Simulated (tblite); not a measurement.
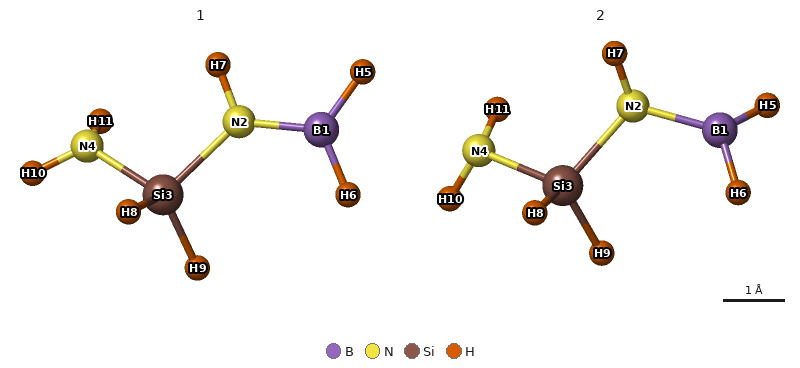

Two geometries of BSiN2H7, drawn at one scale. One is the start of a relaxation, the other its converged end. Style: ball-and-stick. Shown at a tilt.

These are results of tblite 0.8.0, GFN2-xTB geometry optimisation, gas phase, not measurements. 

### Which one is relaxed?

Structure 1 is the relaxed one. The energy falls by 27.1 kcal/mol in 60 geometry steps. The largest move after the best rigid fit is that of H5, 0.99 Å. Largest moves by element: H 0.99 Å, N 0.28 Å, Si 0.18 Å, B 0.03 Å. Some distances before and after: B1–N2 1.508 → 1.390 Å, Si3–N4 1.814 → 1.726 Å, N4–H10 1.036 → 1.006 Å, N2–H7 1.032 → 1.010 Å. Bond angles that change, for instance: B1–N2–Si3 115.8° → 130.3°, N4–Si3–H9 107.0° → 116.8°, Si3–N4–H11 111.9° → 118.8°. Among other motions, groups turn about Si3–N4 by about 25°.

Cost: the GFN2-xTB geometry optimisation behind this (11 atoms in its input) took 0.39 s (wall time) on one thread of Arm Neoverse N1, with a peak memory of 0.18 GiB. The host was shared, so the time is rough.
